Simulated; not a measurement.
Input file:

```
crystal:
  periodic: [false, false, false]
  atoms:
    - {symbol: C, position_ang: [-0.900856, -0.157616, 0.636524]}
    - {symbol: W, position_ang: [0.837483, 0.080893, -0.497148]}
    - {symbol: F, position_ang: [2.215851, -0.881538, 0.273467]}
    - {symbol: S, position_ang: [0.293799, -0.591763, -2.427181]}
    - {symbol: S, position_ang: [1.157561, 2.171368, -0.520956]}
    - {symbol: H, position_ang: [-0.702739, 0.202946, 1.651528]}
    - {symbol: H, position_ang: [-1.156250, -1.222289, 0.659047]}
    - {symbol: H, position_ang: [-1.744849, 0.397998, 0.224718]}
basis:
  gaussian: {orbitals: def2-TZVPP}
hamiltonian: {xc: pbe0, dispersion: d4}
output: {orbitals: {seedname: orbitals}}
```

Command:

```sh
dft run in.yaml --threads 4 --pin off --events-out ev --progress --plain --max-ram 10444MiB
```

Geometry: PBE0-D4/def2-TZVP; core potentials replace the inner electrons of W.

Theory: RKS PBE0-D4/def2-TZVPP.

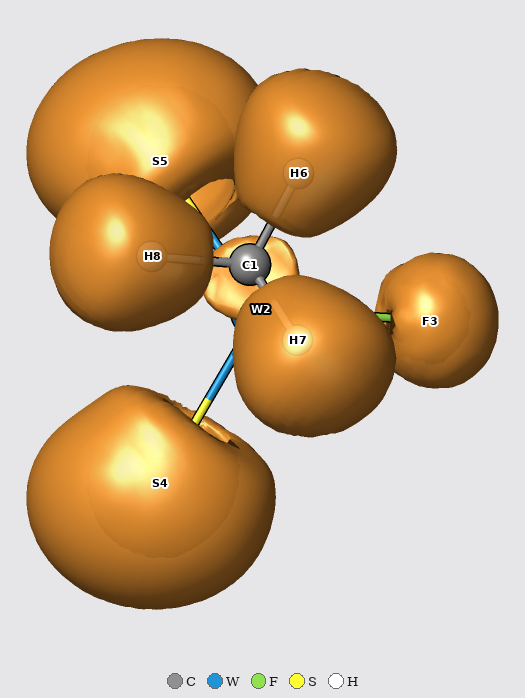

CH$_{3}$FS$_{2}$W (SMILES [CH3][W]([F])(=[S])=[S]). Isosurface of the electron localisation function at 0.8 (orange), seen at an oblique angle. Core shells and regions of very low density are left out.

**Identify the bonds, lone pairs and shells in this picture.**

The ELF exceeds this value in three regions around hydrogen nuclei, one lobe of the valence shell of C pointing towards W (polar bonds), two rings or bowls of non-bonding electrons around S and one region wrapped around F (its valence shell).

Values along some short contacts:
W–F (1.85 Å): the ELF peaks at about 0.80 in the valence shell of F, 0.5 Å from its nucleus, and drops to about 0.25 between the two atoms. C–W (2.09 Å): the ELF peaks at about 0.90 in the valence shell of C, 0.7 Å from its nucleus, and is about 0.60 at the midpoint.

Time and hardware: the PBE0-D4/def2-TZVPP single point behind this (8 atoms in its input) took 3.1 s (wall time) on 4 threads of Arm Neoverse V2. The host was shared, so the time is rough. The program was a development build.
